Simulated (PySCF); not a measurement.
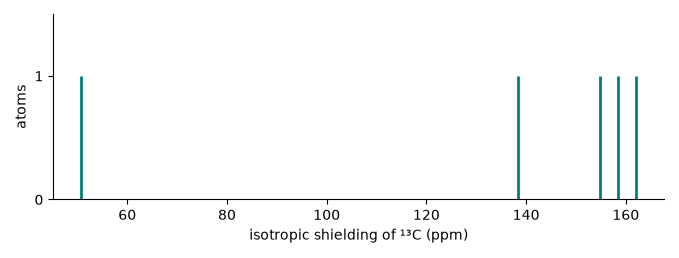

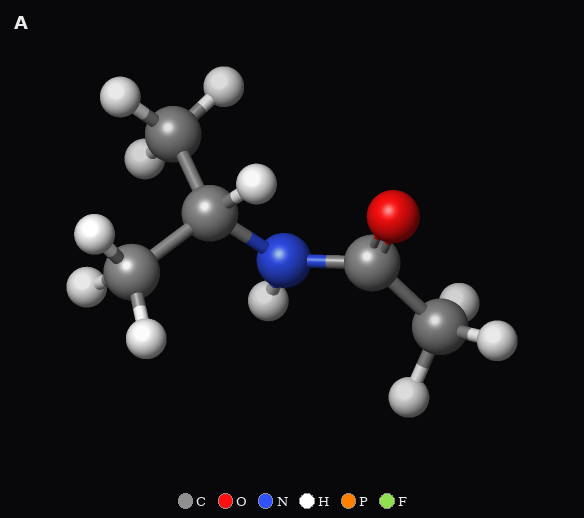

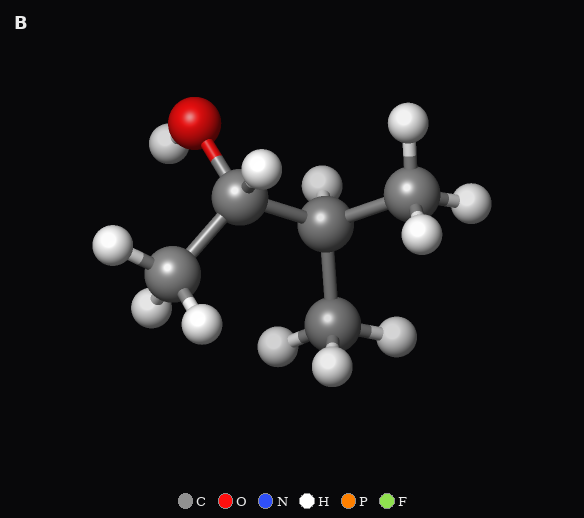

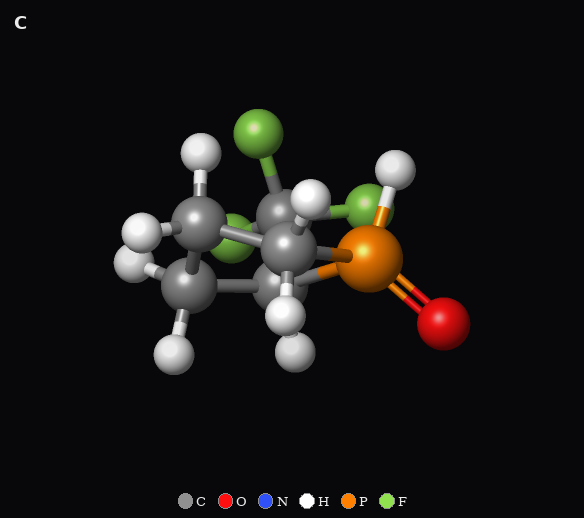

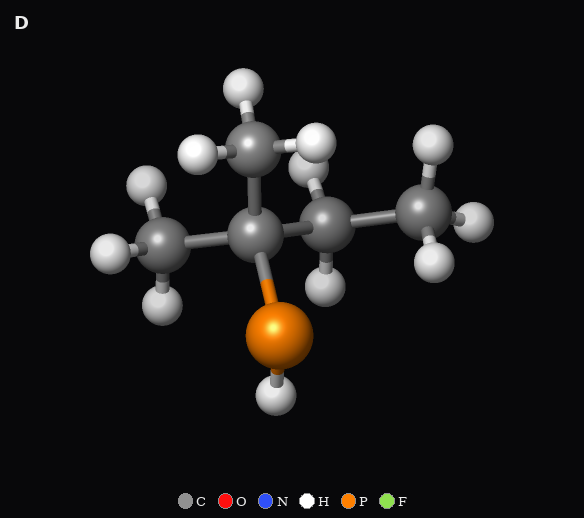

The sticks are computed shieldings of one of the molecules, for one fixed geometry (GFN2-xTB) with near-equal lines merged to their mean. Low shielding means a high chemical shift. Method: GIAO PBE0/pcSseg-1 NMR shielding, non-relativistic, gas phase (PySCF 2.14.0).

**Match the spectrum to a structure.**

C, `O=[P@@H]1CCC[C@H]1C(F)(F)F`. Its 5 C atoms give lines at 50.7, 138.4, 154.8, 158.5, 162.1 ppm.

The geometry is semi-empirical. Around P such bond lengths and angles can be off by a tenth of an ångström or more and by several degrees, and values that hang on the shape move with them.

Timing: 4 timed runs behind this (PBE0/pcSseg-1 NMR shielding; inputs of 18 atoms) needed 56 s to 2.1 min of wall time each, on one thread (processor not recorded).
